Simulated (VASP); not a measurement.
**Geometry relaxation, with input and output: Ta₂Bi₂O (part 1 of 5)**

The run: geometry relaxation of Ta₂Bi₂O (P6/mmm, 5 atoms in the cell). Method and program: Kohn-Sham DFT of a periodic cell, PBE, VASP PAW PBE potentials, recommended, no spin polarisation (VASP 6.6.1).

The structure was built on a prototype by a generator; it need not be a known phase. The run did not end well.

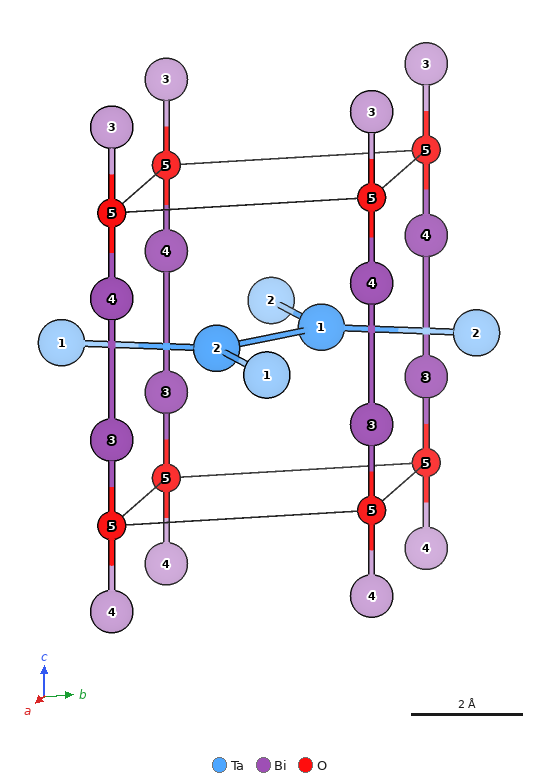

**Figure 1.** The input geometry (ball-and-stick view of the cell of the calculation, seen slightly off an axis; neighbours outside the cell are drawn fainter; atoms are numbered from 1 in the order of the input). An atom can appear more than once, as a periodic image.

INCAR:
```
SYSTEM = Ta2Bi2O
PREC     = Normal         ! precision mode
ENCUT    = 520            ! plane-wave cutoff, eV
EDIFF    = 1E-4           ! SCF threshold, eV
ISMEAR   = 0              ! smearing method
SIGMA    = 0.15           ! smearing width, eV
LREAL    = .False.        ! projectors in reciprocal space
LASPH    = .True.         ! aspherical terms in the spheres
NELM     = 60             ! most SCF steps
ALGO     = Fast           ! electronic algorithm
ISIF     = 3              ! what is computed and relaxed
LWAVE    = .False.        ! write WAVECAR
LCHARG   = .False.        ! write CHGCAR
GGA      = PE             ! functional
IBRION   = 2              ! ionic algorithm
NSW      = 24             ! ionic steps
EDIFFG   = -0.08          ! ionic threshold
```

KPOINTS:
```
Automatic mesh
0
Gamma
  3 3 3
  0 0 0
```

POSCAR:
```
Ta2Bi2O
1.0
    4.9647039100      0.0000000000      0.0000000000
   -2.4823519600      4.2995597100      0.0000000000
    0.0000000000      0.0000000000      5.7581783100
Ta Bi O
2 2 1
Direct
    0.3333333300      0.6666666700      0.5000000000
    0.6666666700      0.3333333300      0.5000000000
    0.0000000000      0.0000000000      0.2741754500
    0.0000000000      0.0000000000      0.7258245500
    0.0000000000      0.0000000000      0.0000000000
```

Machine: 1 thread of Intel Xeon (Sapphire Rapids), 64 GiB of memory available, shared host.

Launch command:
```bash
cat potpaw_PBE.64/Ta_pv/POTCAR potpaw_PBE.64/Bi_d/POTCAR potpaw_PBE.64/O/POTCAR > POTCAR
mpirun -np 1 vasp_std > vasp.out
```

OSZICAR:
```
N       E                     dE             d eps       ncg     rms          rms(c)
DAV:   1     0.681649164268E+03    0.68165E+03   -0.31491E+04   408   0.194E+03
DAV:   2     0.534983559182E+02   -0.62815E+03   -0.61997E+03   408   0.535E+02
DAV:   3    -0.227831805907E+02   -0.76282E+02   -0.75078E+02   526   0.187E+02
DAV:   4    -0.265306952687E+02   -0.37475E+01   -0.36982E+01   470   0.398E+01
DAV:   5    -0.266915406793E+02   -0.16085E+00   -0.16020E+00   558   0.778E+00    0.176E+01
RMM:   6    -0.221634954637E+02    0.45280E+01   -0.15744E+01   466   0.177E+01    0.695E+00
RMM:   7    -0.220713116419E+02    0.92184E-01   -0.47173E+00   524   0.100E+01    0.342E+00
RMM:   8    -0.221041942180E+02   -0.32883E-01   -0.21565E+00   497   0.629E+00    0.219E+00
RMM:   9    -0.219652478088E+02    0.13895E+00   -0.72769E-01   488   0.442E+00    0.420E-01
RMM:  10    -0.219720618100E+02   -0.68140E-02   -0.91353E-02   562   0.163E+00    0.217E-01
RMM:  11    -0.219731249462E+02   -0.10631E-02   -0.17721E-02   499   0.677E-01    0.168E-01
RMM:  12    -0.219728952252E+02    0.22972E-03   -0.83479E-03   462   0.444E-01    0.559E-02
RMM:  13    -0.219729568275E+02   -0.61602E-04   -0.18312E-03   407   0.204E-01    0.395E-02
RMM:  14    -0.219729400257E+02    0.16802E-04   -0.48031E-04   323   0.971E-02
   1 F= -.21972940E+02 E0= -.21953402E+02  d E =-.219729E+02
       N       E                     dE             d eps       ncg     rms          rms(c)
DAV:   1     0.255409260507E+02    0.47514E+02   -0.24204E+04   486   0.905E+02    0.856E+01
RMM:   2     0.333445022558E+03    0.30790E+03   -0.17754E+03   575   0.261E+02    0.476E+01
RMM:   3     0.423044888114E+03    0.89600E+02   -0.60835E+02   539   0.176E+02    0.296E+01
RMM:   4     0.439188242994E+03    0.16143E+02   -0.19205E+02   599   0.886E+01    0.195E+01
RMM:   5     0.441930245570E+03    0.27420E+01   -0.91925E+01   585   0.478E+01    0.543E+00
RMM:   6     0.436932027232E+03   -0.49982E+01   -0.56231E+01   619   0.269E+01    0.453E+00
RMM:   7     0.434676752510E+03   -0.22553E+01   -0.31855E+01   572   0.194E+01    0.257E+00
RMM:   8     0.432227516444E+03   -0.24492E+01   -0.25434E+01   591   0.142E+01    0.221E+00
RMM:   9     0.430873972394E+03   -0.13535E+01   -0.13217E+01   583   0.109E+01    0.122E+00
RMM:  10     0.429357638594E+03   -0.15163E+01   -0.81671E+00   622   0.794E+00    0.314E+00
RMM:  11     0.427832273885E+03   -0.15254E+01   -0.41836E+00   658   0.608E+00    0.494E+00
RMM:  12     0.427185896715E+03   -0.64638E+00   -0.72431E+00   595   0.568E+00    0.576E+00
RMM:  13     0.426972525884E+03   -0.21337E+00   -0.33254E+00   527   0.474E+00    0.695E+00
RMM:  14     0.426464695164E+03   -0.50783E+00   -0.41972E+00   548   0.422E+00    0.770E+00
RMM:  15     0.426500564668E+03    0.35870E-01   -0.19823E+00   541   0.377E+00    0.783E+00
RMM:  16     0.426191712290E+03   -0.30885E+00   -0.18180E+00   520   0.329E+00    0.850E+00
RMM:  17     0.426547850156E+03    0.35614E+00   -0.25589E+00   558   0.336E+00    0.854E+00
RMM:  18     0.427069096691E+03    0.52125E+00   -0.13903E+00   631   0.335E+00    0.831E+00
RMM:  19     0.427029388508E+03   -0.39708E-01   -0.90332E-01   597   0.269E+00    0.851E+00
RMM:  20     0.426570789698E+03   -0.45860E+00   -0.95713E-01   547   0.253E+00    0.933E+00
RMM:  21     0.426526203507E+03   -0.44586E-01   -0.67141E-01   478   0.198E+00    0.973E+00
RMM:  22     0.426346762688E+03   -0.17944E+00   -0.74904E-01   522   0.193E+00    0.104E+01
RMM:  23     0.426472621460E+03    0.12586E+00   -0.51717E-01   502   0.174E+00    0.104E+01
RMM:  24     0.426345531047E+03   -0.12709E+00   -0.72868E-01   575   0.200E+00    0.110E+01
RMM:  25     0.426421880185E+03    0.76349E-01   -0.33166E-01   464   0.147E+00    0.111E+01
RMM:  26     0.426624608579E+03    0.20273E+00   -0.34074E-01   500   0.128E+00    0.110E+01
RMM:  27     0.426424006701E+03   -0.20060E+00   -0.24426E-01   439   0.110E+00    0.113E+01
RMM:  28     0.426324195943E+03   -0.99811E-01   -0.25973E-01   506   0.117E+00    0.114E+01
RMM:  29     0.426175190762E+03   -0.14901E+00   -0.21876E-01   461   0.102E+00    0.114E+01
RMM:  30     0.427151277257E+03    0.97609E+00   -0.15247E-01   485   0.101E+00    0.984E+00
RMM:  31     0.427333156491E+03    0.18188E+00   -0.10808E-01   509   0.888E-01    0.977E+00
RMM:  32     0.427171002646E+03   -0.16215E+00   -0.93612E-02   470   0.783E-01    0.976E+00
RMM:  33     0.427341769153E+03    0.17077E+00   -0.78171E-02   462   0.686E-01    0.972E+00
RMM:  34     0.427879402006E+03    0.53763E+00   -0.79730E-02   553   0.839E-01    0.950E+00
RMM:  35     0.428489310620E+03    0.60991E+00   -0.56285E-01   623   0.159E+00    0.422E+00
RMM:  36     0.427506119451E+03   -0.98319E+00   -0.44856E-01   678   0.223E+00    0.911E+00
RMM:  37     0.427614592342E+03    0.10847E+00   -0.31852E-01   634   0.185E+00    0.938E+00
RMM:  38     0.428233765029E+03    0.61917E+00   -0.13260E-01   599   0.104E+00    0.749E+00
RMM:  39     0.427440102105E+03   -0.79366E+00   -0.10827E-01   604   0.889E-01    0.938E+00
RMM:  40     0.427416683428E+03   -0.23419E-01   -0.54692E-02   494   0.673E-01    0.945E+00
RMM:  41     0.427505429182E+03    0.88746E-01   -0.41562E-02   451   0.462E-01    0.945E+00
RMM:  42     0.428440252074E+03    0.93482E+00   -0.16260E-01   701   0.143E+00    0.641E+00
RMM:  43     0.428350572015E+03   -0.89680E-01   -0.17998E-01   692   0.146E+00    0.532E+00
RMM:  44     0.428308169260E+03   -0.42403E-01   -0.28793E-01   691   0.161E+00    0.200E+00
RMM:  45     0.427894764130E+03   -0.41341E+00   -0.16550E-01   628   0.129E+00    0.657E+00
RMM:  46     0.427824559916E+03   -0.70204E-01   -0.15546E-01   612   0.127E+00    0.777E+00
RMM:  47     0.428408524713E+03    0.58396E+00   -0.26924E-01   672   0.164E+00    0.327E+00
RMM:  48     0.427850581172E+03   -0.55794E+00   -0.23798E-01   679   0.165E+00    0.651E+00
RMM:  49     0.428207772369E+03    0.35719E+00   -0.16363E-01   696   0.123E+00    0.237E+00
RMM:  50     0.428103366511E+03   -0.10441E+00   -0.10160E-01   608   0.103E+00    0.244E+00
RMM:  51     0.428109625790E+03    0.62593E-02   -0.95218E-02   516   0.730E-01    0.152E+00
RMM:  52     0.427863480653E+03   -0.24615E+00   -0.97659E-02   560   0.785E-01    0.617E+00
RMM:  53     0.428126545430E+03    0.26306E+00   -0.12895E-01   616   0.980E-01    0.397E+00
RMM:  54     0.428123981521E+03   -0.25639E-02   -0.76595E-02   553   0.790E-01    0.255E+00
RMM:  55     0.428094948210E+03   -0.29033E-01   -0.11169E-01   537   0.768E-01    0.183E+00
RMM:  56     0.428056122688E+03   -0.38826E-01   -0.83002E-02   492   0.636E-01    0.244E+00
RMM:  57     0.427889818678E+03   -0.16630E+00   -0.43270E-01   731   0.190E+00    0.265E+00
RMM:  58     0.427812063170E+03   -0.77756E-01   -0.11892E-01   621   0.119E+00    0.271E+00
RMM:  59     0.427745176201E+03   -0.66887E-01   -0.11165E-01   531   0.878E-01    0.377E+00
RMM:  60     0.427808312335E+03    0.63136E-01   -0.11326E-01   546   0.795E-01
   2 F= 0.42780831E+03 E0= 0.42784183E+03  d E =0.449781E+03
       N       E                     dE             d eps       ncg     rms          rms(c)
DAV:   1    -0.166992788840E+03   -0.59474E+03   -0.21942E+04   524   0.150E+03    0.913E+01
RMM:   2     0.331209262871E+01    0.17030E+03   -0.15517E+03   630   0.270E+02    0.518E+01
RMM:   3     0.139443582865E+03    0.13613E+03   -0.91583E+02   571   0.243E+02    0.235E+01
RMM:   4     0.139333694271E+03   -0.10989E+00   -0.12066E+02   545   0.113E+02    0.185E+01
RMM:   5     0.150858564537E+03    0.11525E+02   -0.69621E+01   576   0.699E+01    0.176E+01
RMM:   6     0.149813611930E+03   -0.10450E+01   -0.37051E+01   604   0.294E+01    0.133E+01
RMM:   7     0.149384028858E+03   -0.42958E+00   -0.22056E+01   610   0.229E+01    0.672E+00
RMM:   8     0.147856499956E+03   -0.15275E+01   -0.17232E+01   626   0.192E+01    0.292E+00
RMM:   9     0.146746576268E+03   -0.11099E+01   -0.10346E+01   630   0.153E+01    0.254E+00
RMM:  10     0.146390742064E+03   -0.35583E+00   -0.57947E+00   606   0.124E+01    0.162E+00
RMM:  11     0.146175986178E+03   -0.21476E+00   -0.38693E+00   593   0.919E+00    0.135E+00
RMM:  12     0.145908092029E+03   -0.26789E+00   -0.30095E+00   629   0.710E+00    0.831E-01
RMM:  13     0.145645380951E+03   -0.26271E+00   -0.24445E+00   694   0.590E+00    0.111E+00
RMM:  14     0.145495919408E+03   -0.14946E+00   -0.22145E+00   591   0.603E+00    0.724E-01
RMM:  15     0.145381580695E+03   -0.11434E+00   -0.12880E+00   649   0.488E+00    0.645E-01
RMM:  16     0.145251243873E+03   -0.13034E+00   -0.12766E+00   679   0.433E+00    0.768E-01
RMM:  17     0.145147945045E+03   -0.10330E+00   -0.10922E+00   642   0.406E+00    0.809E-01
RMM:  18     0.145030866685E+03   -0.11708E+00   -0.10680E+00   605   0.394E+00    0.977E-01
RMM:  19     0.144949556451E+03   -0.81310E-01   -0.10706E+00   608   0.392E+00    0.897E-01
RMM:  20     0.144856032692E+03   -0.93524E-01   -0.10327E+00   627   0.371E+00    0.903E-01
RMM:  21     0.144760911258E+03   -0.95121E-01   -0.10568E+00   596   0.365E+00    0.916E-01
RMM:  22     0.144660344345E+03   -0.10057E+00   -0.10295E+00   576   0.351E+00    0.972E-01
RMM:  23     0.144548881861E+03   -0.11146E+00   -0.10710E+00   542   0.343E+00    0.107E+00
RMM:  24     0.144448052106E+03   -0.10083E+00   -0.10460E+00   540   0.340E+00    0.114E+00
RMM:  25     0.144348500404E+03   -0.99552E-01   -0.97701E-01   484   0.332E+00    0.123E+00
RMM:  26     0.144256418298E+03   -0.92082E-01   -0.92328E-01   474   0.329E+00    0.131E+00
RMM:  27     0.144167871506E+03   -0.88547E-01   -0.89535E-01   481   0.324E+00    0.140E+00
RMM:  28     0.144079857354E+03   -0.88014E-01   -0.88837E-01   454   0.319E+00    0.149E+00
RMM:  29     0.143987829710E+03   -0.92028E-01   -0.92056E-01   449   0.314E+00    0.159E+00
RMM:  30     0.143894880523E+03   -0.92949E-01   -0.92694E-01   463   0.309E+00    0.169E+00
RMM:  31     0.143795766738E+03   -0.99114E-01   -0.95359E-01   450   0.304E+00    0.181E+00
RMM:  32     0.143700349801E+03   -0.95417E-01   -0.95374E-01   442   0.300E+00    0.192E+00
RMM:  33     0.143604687165E+03   -0.95663E-01   -0.96287E-01   432   0.293E+00    0.204E+00
RMM:  34     0.143510962261E+03   -0.93725E-01   -0.95511E-01   419   0.289E+00    0.215E+00
RMM:  35     0.143415571152E+03   -0.95391E-01   -0.93357E-01   434   0.284E+00    0.227E+00
RMM:  36     0.143332198446E+03   -0.83373E-01   -0.85720E-01   433   0.279E+00    0.238E+00
RMM:  37     0.143254549790E+03   -0.77649E-01   -0.80840E-01   431   0.273E+00    0.247E+00
RMM:  38     0.143182923652E+03   -0.71626E-01   -0.73846E-01   419   0.269E+00    0.255E+00
RMM:  39     0.143122716542E+03   -0.60207E-01   -0.65853E-01   438   0.263E+00    0.262E+00
RMM:  40     0.143065494308E+03   -0.57222E-01   -0.57188E-01   392   0.258E+00    0.267E+00
RMM:  41     0.143014570426E+03   -0.50924E-01   -0.51632E-01   389   0.254E+00    0.272E+00
RMM:  42     0.142953406179E+03   -0.61164E-01   -0.46601E-01   479   0.255E+00    0.280E+00
RMM:  43     0.142900598407E+03   -0.52808E-01   -0.47493E-01   451   0.250E+00    0.286E+00
RMM:  44     0.142855563350E+03   -0.45035E-01   -0.45194E-01   408   0.250E+00    0.290E+00
RMM:  45     0.142817758239E+03   -0.37805E-01   -0.50942E-01   442   0.247E+00    0.290E+00
RMM:  46     0.142755155342E+03   -0.62603E-01   -0.50559E-01   486   0.247E+00    0.295E+00
RMM:  47     0.142713406194E+03   -0.41749E-01   -0.43757E-01   464   0.244E+00    0.297E+00
RMM:  48     0.142654846623E+03   -0.58560E-01   -0.35236E-01   518   0.242E+00    0.305E+00
RMM:  49     0.142624073781E+03   -0.30773E-01   -0.40577E-01   424   0.239E+00    0.306E+00
RMM:  50     0.142573217600E+03   -0.50856E-01   -0.51348E-01   395   0.243E+00    0.308E+00
RMM:  51     0.142525953811E+03   -0.47264E-01   -0.47382E-01   391   0.235E+00    0.309E+00
RMM:  52     0.142470021557E+03   -0.55932E-01   -0.45830E-01   506   0.236E+00    0.312E+00
RMM:  53     0.142449172204E+03   -0.20849E-01   -0.45282E-01   529   0.233E+00    0.310E+00
RMM:  54     0.142356037915E+03   -0.93134E-01   -0.46493E-01   563   0.233E+00    0.319E+00
RMM:  55     0.142313757297E+03   -0.42281E-01   -0.43179E-01   433   0.223E+00    0.321E+00
RMM:  56     0.142274473134E+03   -0.39284E-01   -0.41295E-01   428   0.221E+00    0.323E+00
RMM:  57     0.142345790239E+03    0.71317E-01   -0.40491E-01   622   0.255E+00    0.299E+00
RMM:  58     0.142349539222E+03    0.37490E-02   -0.66057E-01   606   0.241E+00    0.285E+00
RMM:  59     0.142386246668E+03    0.36707E-01   -0.88577E-01   657   0.269E+00    0.254E+00
RMM:  60     0.142429127954E+03    0.42881E-01   -0.13291E+00   741   0.309E+00
   3 F= 0.14242913E+03 E0= 0.14243412E+03  d E =0.164402E+03
       N       E                     dE             d eps       ncg     rms          rms(c)
DAV:   1     0.300846310307E+02   -0.11230E+03   -0.10961E+03   530   0.412E+01    0.172E+01
RMM:   2     0.331502969442E+02    0.30657E+01   -0.17008E+02   526   0.713E+01    0.786E+00
RMM:   3     0.270916110382E+02   -0.60587E+01   -0.74577E+01   560   0.408E+01    0.443E+00
RMM:   4     0.271678478355E+02    0.76237E-01   -0.11546E+01   511   0.203E+01    0.234E+00
RMM:   5     0.265325417454E+02   -0.63531E+00   -0.58685E+00   575   0.111E+01    0.203E+00
RMM:   6     0.264135920811E+02   -0.11895E+00   -0.33153E+00   521   0.885E+00    0.885E-01
RMM:   7     0.261440754489E+02   -0.26952E+00   -0.22454E+00   599   0.518E+00    0.165E+00
RMM:   8     0.261894440516E+02    0.45369E-01   -0.11006E+00   501   0.406E+00    0.589E-01
RMM:   9     0.261039273840E+02   -0.85517E-01   -0.82834E-01   576   0.238E+00    0.376E-01
RMM:  10     0.259548637473E+02   -0.14906E+00   -0.13207E+00   614   0.179E+00    0.300E-01
RMM:  11     0.258892332704E+02   -0.65630E-01   -0.65065E-01   511   0.134E+00    0.334E-01
RMM:  12     0.258489375798E+02   -0.40296E-01   -0.41562E-01   509   0.119E+00    0.196E-01
RMM:  13     0.258247157770E+02   -0.24222E-01   -0.25891E-01   523   0.117E+00    0.101E-01
RMM:  14     0.258078753215E+02   -0.16840E-01   -0.17158E-01   496   0.965E-01    0.920E-02
RMM:  15     0.257959928672E+02   -0.11882E-01   -0.12225E-01   313   0.870E-01    0.102E-01
RMM:  16     0.257871210494E+02   -0.88718E-02   -0.91539E-02   333   0.814E-01    0.114E-01
RMM:  17     0.257800328731E+02   -0.70882E-02   -0.74739E-02   319   0.780E-01    0.117E-01
RMM:  18     0.257752250041E+02   -0.48079E-02   -0.52748E-02   367   0.750E-01    0.109E-01
RMM:  19     0.257703243321E+02   -0.49007E-02   -0.53652E-02   354   0.730E-01    0.104E-01
RMM:  20     0.257678113593E+02   -0.25130E-02   -0.28183E-02   297   0.693E-01    0.104E-01
RMM:  21     0.257652893252E+02   -0.25220E-02   -0.28382E-02   262   0.671E-01    0.108E-01
RMM:  22     0.257636944682E+02   -0.15949E-02   -0.18867E-02   207   0.653E-01    0.115E-01
RMM:  23     0.257623026057E+02   -0.13919E-02   -0.17122E-02   291   0.647E-01    0.114E-01
RMM:  24     0.257613339347E+02   -0.96867E-03   -0.12466E-02   221   0.632E-01    0.120E-01
RMM:  25     0.257605472098E+02   -0.78672E-03   -0.10634E-02   248   0.627E-01    0.122E-01
RMM:  26     0.257599032435E+02   -0.64397E-03   -0.92095E-03   233   0.616E-01    0.125E-01
RMM:  27     0.257593844910E+02   -0.51875E-03   -0.76855E-03   217   0.609E-01    0.130E-01
RMM:  28     0.257591605187E+02   -0.22397E-03   -0.46119E-03   234   0.606E-01    0.137E-01
RMM:  29     0.257591279618E+02   -0.32557E-04   -0.41136E-03   336   0.608E-01    0.126E-01
RMM:  30     0.257591558585E+02    0.27897E-04   -0.14778E-03   227   0.577E-01    0.136E-01
RMM:  31     0.257591003985E+02   -0.55460E-04   -0.21170E-03   255   0.575E-01    0.146E-01
RMM:  32     0.257593415779E+02    0.24118E-03    0.82006E-04   270   0.568E-01    0.156E-01
RMM:  33     0.257594118162E+02    0.70238E-04   -0.15963E-03   201   0.556E-01    0.159E-01
RMM:  34     0.257597921709E+02    0.38035E-03    0.13592E-03   197   0.551E-01    0.161E-01
RMM:  35     0.257600093502E+02    0.21718E-03    0.73260E-04   287   0.554E-01    0.169E-01
RMM:  36     0.257605794557E+02    0.57011E-03    0.29557E-03   207   0.545E-01    0.168E-01
RMM:  37     0.257611062532E+02    0.52680E-03    0.30484E-03   188   0.542E-01    0.170E-01
RMM:  38     0.257618476576E+02    0.74140E-03    0.46162E-03   210   0.541E-01    0.168E-01
RMM:  39     0.257624193174E+02    0.57166E-03    0.35480E-03   185   0.534E-01    0.170E-01
RMM:  40     0.257631531707E+02    0.73385E-03    0.51948E-03   177   0.520E-01    0.170E-01
RMM:  41     0.257638479068E+02    0.69474E-03    0.35507E-03   239   0.520E-01    0.162E-01
RMM:  42     0.257646838056E+02    0.83590E-03    0.63604E-03   181   0.512E-01    0.163E-01
RMM:  43     0.257654126537E+02    0.72885E-03    0.48908E-03   202   0.513E-01    0.161E-01
RMM:  44     0.257662561255E+02    0.84347E-03    0.62120E-03   203   0.506E-01    0.160E-01
RMM:  45     0.257670628217E+02    0.80670E-03    0.51736E-03   247   0.508E-01    0.155E-01
RMM:  46     0.257681387081E+02    0.10759E-02    0.78799E-03   259   0.503E-01    0.150E-01
RMM:  47     0.257688509660E+02    0.71226E-03    0.54393E-03   200   0.498E-01    0.152E-01
RMM:  48     0.257697053418E+02    0.85438E-03    0.69249E-03   183   0.497E-01    0.153E-01
RMM:  49     0.257706111480E+02    0.90581E-03    0.69431E-03   175   0.493E-01    0.150E-01
RMM:  50     0.257713944292E+02    0.78328E-03    0.59796E-03   176   0.491E-01    0.150E-01
RMM:  51     0.257723807283E+02    0.98630E-03    0.79770E-03   176   0.489E-01    0.150E-01
RMM:  52     0.257737265998E+02    0.13459E-02    0.10141E-02   243   0.496E-01    0.156E-01
RMM:  53     0.257743910440E+02    0.66444E-03    0.50514E-03   187   0.474E-01    0.158E-01
RMM:  54     0.257752547870E+02    0.86374E-03    0.71768E-03   184   0.469E-01    0.160E-01
RMM:  55     0.257762958059E+02    0.10410E-02    0.81754E-03   217   0.469E-01    0.151E-01
RMM:  56     0.257767496106E+02    0.45380E-03    0.31816E-03   213   0.464E-01    0.149E-01
RMM:  57     0.257772161422E+02    0.46653E-03    0.11196E-02   412   0.530E-01    0.194E-01
RMM:  58     0.257774341362E+02    0.21799E-03    0.12525E-03   279   0.480E-01    0.197E-01
RMM:  59     0.257787553510E+02    0.13212E-02    0.99047E-03   239   0.457E-01    0.188E-01
RMM:  60     0.257794818451E+02    0.72649E-03    0.48727E-03   228   0.452E-01
   4 F= 0.25779482E+02 E0= 0.25812436E+02  d E =0.477524E+02
```

Run time: the PBE cell relaxation behind this (5 atoms in its input) lasted 4.5 min of wall time on one MPI rank of Intel Xeon Platinum 8488C (Sapphire Rapids). The machine was shared, so the time is rough.
